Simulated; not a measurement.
## SiF5 (charge −1): single-point calculation

System: SiF5, charge −1, SMILES F[Si-](F)(F)(F)F.
Method: wB97M-V/def2-SVP, RKS.

The geometry was optimised with wB97X-V/def2-SVP.

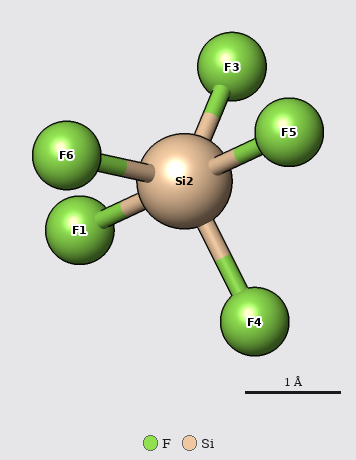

The input geometry (ball-and-stick view, seen at a tilt; atoms are numbered from 1 in the order of the input).

### Input file
```yaml
crystal:
  periodic: [false, false, false]
  atoms:
    - {symbol: F, position_ang: [-0.721163, -1.112780, 1.029936]}
    - {symbol: Si, position_ang: [-0.000030, -0.000007, -0.000034]}
    - {symbol: F, position_ang: [-1.489873, 0.592589, -0.402847]}
    - {symbol: F, position_ang: [0.661555, -1.237644, -0.873880]}
    - {symbol: F, position_ang: [0.721027, 1.112682, -1.030146]}
    - {symbol: F, position_ang: [0.828383, 0.645161, 1.276872]}
basis:
  gaussian:
    orbitals: def2-SVP
total_charge: -1
magnetization:
  spin_polarized: false
  initial_magnetization: 0
hamiltonian:
  xc: {name: wB97M-V}
```

Hardware: 1 thread of Arm Neoverse V2, 24 GiB of memory available, shared host.

Command:
```bash
dft run input.yaml --threads 1 --pin off --max-ram 3480MiB --events-out events.jsonl --progress --plain --runs-dir runs
```

### Output
```
Functional definition: wB97M-V
  name "wB97M-V"
  parameter omega = 0.3/bohr
  parameter cx = 0.15
  parameter cx01 = 1.007
  parameter cx10 = 0.259
  parameter css00 = 0.443
  parameter css04 = -1.437
  parameter css10 = -4.535
  parameter css20 = -3.390
  parameter css43 = 4.278
  parameter cos00 = 1.000
  parameter cos10 = 1.358
  parameter cos20 = 2.924
  parameter cos21 = -8.812
  parameter cos60 = -1.390
  parameter cos61 = 9.142
  parameter b = 6.0
  parameter c = 0.01
  gx(w, u) = 1 - cx + cx01*u + cx10*w
  gss(w, u) = css00 + css04*u^4 + css10*w + css20*w^2 + css43*w^4*u^3
  gos(w, u) = cos00 + cos10*w + (cos20 + cos21*u)*w^2 + (cos60 + cos61*u)*w^6
  exchange = spin_sum(e_x_unif_sr(omega)*gx(b97_w, b97_u_x)) + cx*exact_x_sr(omega) + exact_x_lr(omega)
  correlation = spin_sum(e_c_pw_mod_same_spin*gss(b97_w, b97_u_same))
      + integral(e_c_pw_mod_opposite_spin*gos(b97_w_opposite, b97_u_opposite)) + vv10(b, c)
811 factors; integrals over basis functions are off by at most 4.7e-4 eV
181 factors; integrals over basis functions are off by at most 1.3e-6 eV
mean field evaluation 1: about -21452.4036 eV, gradient 3.5e1 eV
mean field evaluation 2: about -21453.3363 eV, gradient 3.1e1 eV
mean field evaluation 4: about -21454.7022 eV, gradient 4.6e-1 eV
mean field evaluation 8: about -21454.7240 eV, gradient 3.3e-2 eV
mean field evaluation 16: about -21454.7240 eV, gradient 1.1e-5 eV
mean field -21454.72395919 eV, -788.4465629662 hartree, gradient 1.1e-5 eV, S^2 0.000000; 0 other end points of the search recorded, 0 dependent functions left out
reference -21454.72398631 eV, -788.4465639626 hartree; 30, 30 occupied and 58, 58 virtual orbitals, 811 factors
Total energy: -21454.72398631 eV, -788.4465639626 hartree
```

### Key numbers

| quantity | value |
| --- | --- |
| outcome | converged |
| total energy | −788.446564 hartree |
| basis functions | 88 |
| SCF solution under orbital rotations | stable |
| wall time | 11 s |
| peak memory | 0.24 GiB |
